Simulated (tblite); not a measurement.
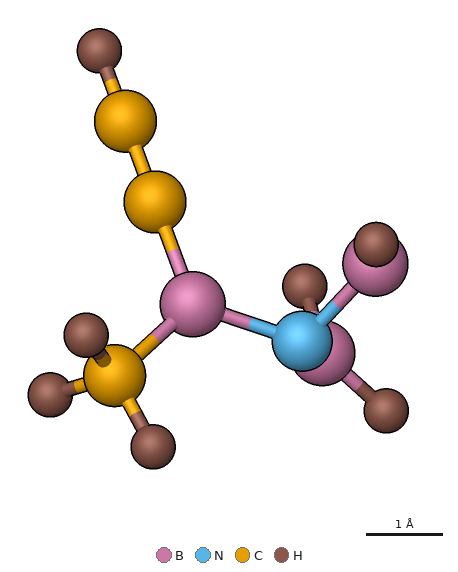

C₃H₇B₃N (multiplicity 2), before the relaxation. Style: ball-and-stick. Shown at a tilt.

All numbers below come from GFN2-xTB geometry optimisation, gas phase in tblite 0.8.0.

```xyz
14

B    -1.6163    1.3838   -0.6109
N    -1.2652   -0.0143   -0.1520
B    -1.6685   -0.1663    1.3227
B     0.2509   -0.2322   -0.2884
C     0.7813   -1.4692   -1.1293
C     1.2733    0.6773    0.4193
C     2.0785    1.3972    0.9662
H    -1.4362    1.7153   -1.7280
H    -2.7855   -0.4791    1.5652
H    -1.1086    0.4362    2.1688
H     1.3748   -2.1449   -0.4901
H    -0.0779   -2.0338   -1.5598
H     1.4149   -1.0927   -1.9545
H     2.7839    2.0222    1.4487
```

### Predict the outcome.

H8 moves most after the best rigid fit: 2.56 Å. Largest moves by element: H 2.56 Å, B 1.48 Å, C 0.84 Å, N 0.42 Å. Some distances before and after: B1–B3 2.479 → 1.746 Å, B1–N2 1.513 → 1.340 Å, N2–B4 1.538 → 1.408 Å, C5–H12 1.115 → 1.087 Å. Among the angles between lasting bonds that change: B1–N2–B4 109.4° → 149.1°, B1–N2–B3 108.8° → 74.0°, B3–N2–B4 109.3° → 136.9°. The energy falls by 47.2 kcal/mol in 174 geometry steps.

The structure at the end:

```xyz
14

B    -2.1574    0.0205   -0.4430
N    -0.8873    0.1202   -0.0288
B    -1.7456    0.8351    1.0459
B     0.4742   -0.1781   -0.2261
C     0.9266   -1.0923   -1.4438
C     1.5029    0.3641    0.7465
C     2.3215    0.8029    1.5132
H    -2.8978   -0.3301   -1.2532
H    -1.9203    0.2640    2.0628
H    -1.7960    2.0134    1.0225
H     1.1308   -2.1017   -1.0868
H     0.1658   -1.1702   -2.2169
H     1.8476   -0.7353   -1.8997
H     3.0343    1.1870    2.1852
```

The end point in the same view:

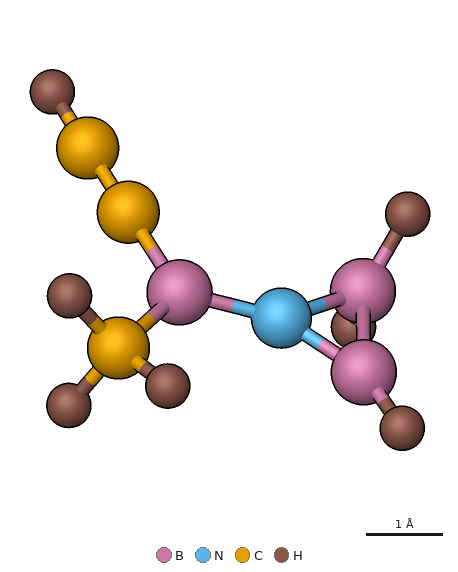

Time and hardware: the GFN2-xTB geometry optimisation behind this (14 atoms in its input) took 0.91 s of wall time on one thread of Arm Neoverse V1, with a peak memory of 0.18 GiB. The host was shared with other jobs, which can slow a run.
